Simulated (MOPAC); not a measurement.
## C2H4Si: property calculation

C2H4Si, multiplicity 3, SMILES C=C[SiH], computed with PM6-D3H4, ROHF, dispersion D3H4, COSMO solvent benzene (MOPAC 23.2.5).

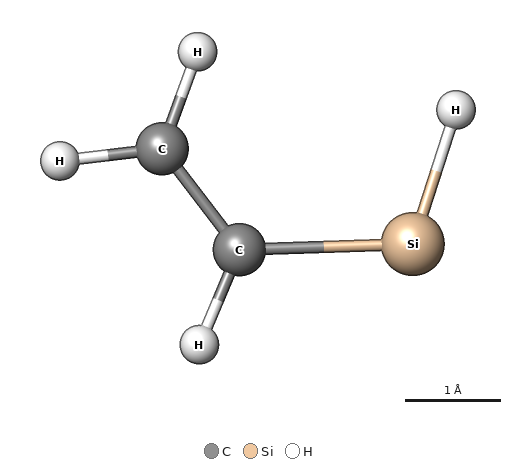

Fig. 1: The structure (ball-and-stick view, seen on its broad side).

## Input file (calc.mop)
```
SHIFT=1 DENSITY NOMM 1SCF MULLIK DISP ITRY=300 TRIPLET OPEN(2,2) EPS=2.27 PM6-D3H4 AUX(PRECISION=6) THREADS=1


C    0.000000  1    0.000000  1    0.000000  1     0   0   0
C    1.338479  1    0.000000  1    0.000000  1     1   0   0
Si   1.830847  1  125.576244  1    0.000000  1     2   1   0
H    1.086429  1  120.658562  1  180.000000  1     1   2   3
H    1.087510  1  122.398602  1  360.000000  1     1   2   3
H    1.085589  1  119.595555  1  180.000000  1     2   1   3
H    1.485152  1  109.859410  1    0.000000  1     3   2   1
```

Hardware: 1 thread of Arm Neoverse N1, 16 GiB of memory available, shared host.

Launched with:
```bash
obabel -:"C=C[SiH]" --gen3d -omopin -xk "SHIFT=1 DENSITY NOMM 1SCF MULLIK DISP ITRY=300 TRIPLET OPEN(2,2) EPS=2.27 PM6-D3H4 AUX(PRECISION=6) THREADS=1" -O calc.mop
mopac calc.mop
```

## Log
```
MOPAC v23.2.5
PM6-D3H4 CALCULATION RESULTS

 *  PM6-D3H4   - CORRECT DISPERSION AND HYDROGEN BOND TERMS USING THE D3H4 METHOD
 *  NOMM       - DO NOT MAKE MM CORRECTION TO CONH BARRIER
 *  TRIPLET    - SPIN STATE DEFINED AS A TRIPLET
 *  OPEN(M,N)  - THERE ARE 2 ELECTRONS IN 2 LEVELS
 *  EPS=2.27   - USE COSMO IMPLICIT SOLVATION MODEL
 *  1SCF       - DO 1 SCF AND THEN STOP
 *  THREADS=1  - MULTI-THREADING NOT USED
 *  SHIFT      - A DAMPING FACTOR OF    1.00 DEFINED
 *  ITRY=      - DO A MAXIMUM OF   300 ITERATIONS FOR SCF
 *  AUX        - OUTPUT AUXILIARY INFORMATION
 *  DENSITY    - FINAL DENSITY MATRIX TO BE PRINTED
 *  DISP       - PRINT DISPERSION AND HYDROGEN BOND ENERGIES
 *  MULLIK     - THE MULLIKEN ANALYSIS TO BE PERFORMED
SHIFT=1 DENSITY NOMM 1SCF MULLIK DISP ITRY=300 TRIPLET OPEN(2,2) EPS=2.27 PM6-D3H4 AUX(PRECISION=6) THREADS=1

  ATOM    CHEMICAL      BOND LENGTH      BOND ANGLE     TWIST ANGLE
 NUMBER    SYMBOL       (ANGSTROMS)      (DEGREES)       (DEGREES)
   (I)                     NA:I           NB:NA:I       NC:NB:NA:I       NA    NB    NC
     1       C          0.00000000  *    0.0000000  *    0.0000000  *     0     0     0
     2       C          1.33847900  *    0.0000000  *    0.0000000  *     1     0     0
     3      Si          1.83084700  *  125.5762440  *    0.0000000  *     2     1     0
     4       H          1.08642900  *  120.6585620  *  180.0000000  *     1     2     3
     5       H          1.08751000  *  122.3986020  *   -0.0000000  *     1     2     3
     6       H          1.08558900  *  119.5955550  *  180.0000000  *     2     1     3
     7       H          1.48515200  *  109.8594100  *    0.0000000  *     3     2     1

          CARTESIAN COORDINATES

    NO.       ATOM           X           Y           Z

     1         C          0.0000      0.0000      0.0000
     2         C          1.3385      0.0000      0.0000
     3        Si          2.4036      1.4891      0.0000
     4         H         -0.5540     -0.9346     -0.0000
     5         H         -0.5827      0.9182      0.0000
     6         H          1.8746     -0.9440      0.0000
     7         H          1.5611      2.7121      0.0000

           Empirical Formula: C2 H4 Si  =     7 atoms

      MOLECULAR POINT GROUP   :   Cs

 TRIPLET STATE CALCULATION

      THERE ARE    7 DOUBLY FILLED LEVELS

      RHF CALCULATION, NO. OF DOUBLY OCCUPIED LEVELS = 7

                       NO. OF SINGLY OCCUPIED LEVELS =    2

 -------------------------------------------------------------------------------
 SHIFT=1 DENSITY NOMM 1SCF MULLIK DISP ITRY=300 TRIPLET OPEN(2,2) EPS=2.27 PM6-D3H4 AUX(PRECISION=6) THREADS=1

     1SCF WAS SPECIFIED, SO BFGS WAS NOT USED
     SCF FIELD WAS ACHIEVED

                              PM6-D3H4 CALCULATION

          FINAL HEAT OF FORMATION =         97.89821 KCAL/MOL =     409.60609 KJ/MOL

          TOTAL ENERGY            =      -8490.55414 KCAL/MOL = ELECTRONIC ENERGY + CORE-CORE REPULSION + SOLVATION ENERGY
          ENERGY OF ATOMS         =       8587.23848 KCAL/MOL
                              SUM =         96.68434 KCAL/MOL
          DISPERSION ENERGY       =         -0.25097 KCAL/MOL
          H - H CORRECTION ENERGY =          1.46484 KCAL/MOL
                              SUM =         97.89821 KCAL/MOL = FINAL HEAT OF FORMATION

          VAN DER WAALS AREA      =        109.42 SQUARE ANGSTROMS

          TOTAL ENERGY            =       -368.18527 EV
          ELECTRONIC ENERGY       =       -703.44539 EV
          CORE-CORE REPULSION     =        335.26011 EV

          DIELECTRIC ENERGY       =         -0.03511 EV
          COSMO AREA              =        109.42 SQUARE ANGSTROMS
          COSMO VOLUME            =         97.95 CUBIC ANGSTROMS

          NO. OF FILLED LEVELS    =          7
          AND NO. OF OPEN LEVELS  =          2
          MOLECULAR WEIGHT        =         56.1391         POINT GROUP:  Cs

          MOLECULAR DIMENSIONS (Angstroms)

            Atom       Atom       Distance
            H     7    H     4     4.21566
            H     6    H     5     3.05995
            H     6    H     4     0.00000

          SCF CALCULATIONS        =          2

          WALL-CLOCK TIME         =      0.020 SECONDS
          COMPUTATION TIME        =      0.019 SECONDS

  ATOM    CHEMICAL      BOND LENGTH      BOND ANGLE     TWIST ANGLE
 NUMBER    SYMBOL       (ANGSTROMS)      (DEGREES)       (DEGREES)
   (I)                     NA:I           NB:NA:I       NC:NB:NA:I       NA    NB    NC
     1       C          0.00000000  *    0.0000000  *    0.0000000  *     0     0     0
     2       C          1.33847900  *    0.0000000  *    0.0000000  *     1     0     0
     3      Si          1.83084700  *  125.5762440  *    0.0000000  *     2     1     0
     4       H          1.08642900  *  120.6585620  *  180.0000000  *     1     2     3
     5       H          1.08751000  *  122.3986020  *   -0.0000000  *     1     2     3
     6       H          1.08558900  *  119.5955550  *  180.0000000  *     2     1     3
     7       H          1.48515200  *  109.8594100  *    0.0000000  *     3     2     1

                             CARTESIAN COORDINATES

   1    C        0.000000000     0.000000000     0.000000000
   2    C        1.338479000     0.000000000     0.000000000
   3   Si        2.403639772     1.489104854     0.000000000
   4    H       -0.553992869    -0.934569352    -0.000000000
   5    H       -0.582694593     0.918229280     0.000000000
   6    H        1.874623627    -0.943955728     0.000000000
   7    H        1.561066388     2.712112032     0.000000000

           Empirical Formula: C2 H4 Si  =     7 atoms

      MOLECULAR POINT GROUP   :   Cs

                  EIGENVALUES
 -27.25165 -20.51864 -17.26444 -15.11042 -13.77154 -11.14358 -10.96839  -5.64324
  -3.98683   0.17000   0.48093   1.14893   2.23073   2.35359   2.89676   3.86104
   4.51974   5.36554   5.76069   6.00978   6.30857

              NET ATOMIC CHARGES AND DIPOLE CONTRIBUTIONS

  ATOM NO.   TYPE          CHARGE      No. of ELECS.   s-Pop       p-Pop       d-Pop
    1          C          -0.211824        4.2118     1.12220     3.08963
    2          C          -0.353456        4.3535     1.11815     3.23531
    3         Si          -0.023346        4.0233     1.49893     2.30867     0.21575
    4          H           0.154424        0.8456     0.84558
    5          H           0.153807        0.8462     0.84619
    6          H           0.173092        0.8269     0.82691
    7          H           0.107303        0.8927     0.89270
 DIPOLE           X         Y         Z       TOTAL
 POINT-CHG.    -1.020     0.431     0.000     1.108
 HYBRID         0.230    -0.737     0.000     0.773
 SUM           -0.790    -0.306     0.000     0.847

                     DENSITY MATRIX IS

               S  C  1   PX  C  1   PY  C  1   PZ  C  1    S  C  2   PX  C  2
 ------------------------------------------------------------------------------
  S  C    1   1.122198
 PX  C    1  -0.083398   1.021024
 PY  C    1  -0.004481  -0.009723   1.125987
 PZ  C    1   0.000018  -0.000007   0.000005   0.942615
  S  C    2   0.298613   0.510696   0.016752  -0.000009   1.118147
 PX  C    2  -0.506839  -0.611509   0.014696   0.000002   0.066028   1.033064
 PY  C    2  -0.006751   0.010505   0.131050  -0.000009   0.016675  -0.004801
 PZ  C    2   0.000005   0.000007  -0.000002   0.938013  -0.000020  -0.000011
  S Si    3  -0.002373  -0.020684  -0.042372   0.000011   0.233471   0.230534
 PX Si    3  -0.068213  -0.049899  -0.060785  -0.000001  -0.263351  -0.063028
 PY Si    3  -0.015869   0.038554   0.013800  -0.000011  -0.417451  -0.322945
 PZ Si    3  -0.000001   0.000000   0.000000  -0.010353   0.000006   0.000004
 X2 Si    3   0.041649   0.049465   0.017975  -0.000001  -0.051568  -0.114512
 XZ Si    3  -0.000000  -0.000000   0.000000  -0.094379   0.000001  -0.000000
 Z2 Si    3   0.002906  -0.009557  -0.014786   0.000004  -0.078000  -0.044573
 YZ Si    3  -0.000000  -0.000000   0.000000  -0.120687   0.000001  -0.000001
 XY Si    3   0.009588   0.023837   0.003470  -0.000000   0.158223   0.080141
  S  H    4   0.557688  -0.402347  -0.695527  -0.000006  -0.015115   0.002956
  S  H    5   0.556321  -0.425493   0.685810   0.000001  -0.009854   0.020508
  S  H    6   0.006154   0.001873   0.007759   0.000020   0.529753   0.379434
  S  H    7  -0.001952   0.024659   0.013834  -0.000007  -0.063524  -0.064489

              PY  C  2   PZ  C  2    S Si  3   PX Si  3   PY Si  3   PZ Si  3
 ------------------------------------------------------------------------------
 PY  C    2   1.164267
 PZ  C    2   0.000007   1.037977
  S Si    3   0.344755   0.000008   1.498927
 PX Si    3  -0.256111   0.000007   0.112969   0.629741
 PY Si    3  -0.360001  -0.000006   0.072562  -0.076264   0.684882
 PZ Si    3   0.000008   0.312046  -0.000012   0.000023  -0.000008   0.994044
 X2 Si    3   0.049598  -0.000001  -0.012308   0.098711  -0.025919  -0.000007
 XZ Si    3  -0.000000  -0.087991  -0.000001   0.000002   0.000001   0.019312
 Z2 Si    3  -0.044816   0.000001  -0.035021   0.126122  -0.015152  -0.000011
 YZ Si    3  -0.000001  -0.116466  -0.000002   0.000000   0.000003   0.012523
 XY Si    3   0.233271  -0.000001  -0.009887   0.020964  -0.283522  -0.000000
  S  H    4  -0.001329  -0.000011   0.070411  -0.013725  -0.074588   0.000003
  S  H    5  -0.020240  -0.000016  -0.021003  -0.045855   0.010006   0.000001
  S  H    6  -0.718526   0.000001  -0.008670   0.013016  -0.065676   0.000005
  S  H    7  -0.146637   0.000000   0.527424  -0.354069   0.619188   0.000009

              X2 Si  3   XZ Si  3   Z2 Si  3   YZ Si  3   XY Si  3    S  H  4
 ------------------------------------------------------------------------------
 X2 Si    3   0.034777
 XZ Si    3   0.000000   0.009786
 Z2 Si    3   0.024898  -0.000000   0.028714
 YZ Si    3  -0.000000   0.012290  -0.000001   0.015578
 XY Si    3   0.020623  -0.000000   0.005913  -0.000001   0.126897
  S  H    4  -0.012176   0.000001   0.005372   0.000001   0.016527   0.845576
  S  H    5   0.002695   0.000002  -0.005635   0.000002  -0.020012  -0.015692
  S  H    6  -0.092954  -0.000001  -0.024622  -0.000001  -0.050485  -0.029126
  S  H    7  -0.095043   0.000000  -0.095564   0.000002  -0.256451  -0.025703

               S  H  5    S  H  6    S  H  7
 ------------------------------------------
  S  H    5   0.846193
  S  H    6   0.087023   0.826908
  S  H    7   0.026413   0.058718   0.892697

          ATOMIC ORBITAL ELECTRON POPULATIONS

     Atom    s        px        py        pz      x^2-y^2     xz        z^2       yz        xy
    1  C   1.12220   1.02102   1.12599   0.94262
    2  C   1.11815   1.03306   1.16427   1.03798
    3 Si   1.49893   0.62974   0.68488   0.99404   0.03478   0.00979   0.02871   0.01558   0.12690
    4  H   0.84558
    5  H   0.84619
    6  H   0.82691
    7  H   0.89270

           MULLIKEN POPULATION ANALYSIS

        MULLIKEN POPULATIONS AND CHARGES

      NO.  ATOM   POPULATION      CHARGE
        1    C     4.306038     -0.306038
        2    C     4.489486     -0.489486
        3   Si     3.951673      0.048327
        4    H     0.799309      0.200691
        5    H     0.801638      0.198362
        6    H     0.788472      0.211528
        7    H     0.863383      0.136617

 *                    *
 * JOB ENDED NORMALLY *
 *                    *

 TOTAL JOB TIME:             0.03 SECONDS

 == MOPAC DONE ==
```

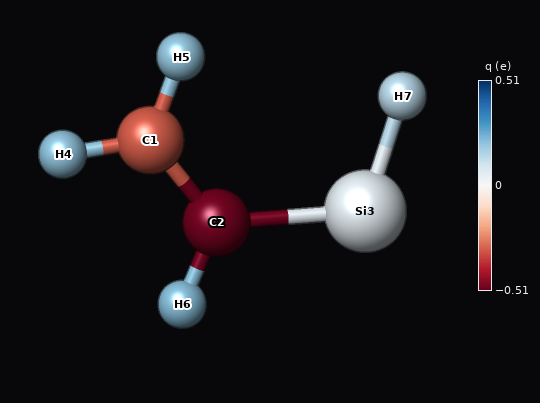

Fig. 2: Mulliken charges, as the colour of each atom (ball-and-stick view, seen at a tilt; atoms are numbered from 1 in the order of the input). By element: C −0.49 to −0.31, Si +0.05 and H +0.14 to +0.21 e.

## Key numbers

```csv
quantity,value
outcome,converged
total energy,−13.530559 hartree
dispersion energy,−0.000400 hartree
heat of formation,97.90 kcal/mol
basis functions,21
dipole moment,0.85 D
peak memory,0.072 GiB
```

## Notes

Settings chosen away from the usual ones: itry; keyword; shift. MOPAC's energies along a path are heats of formation.
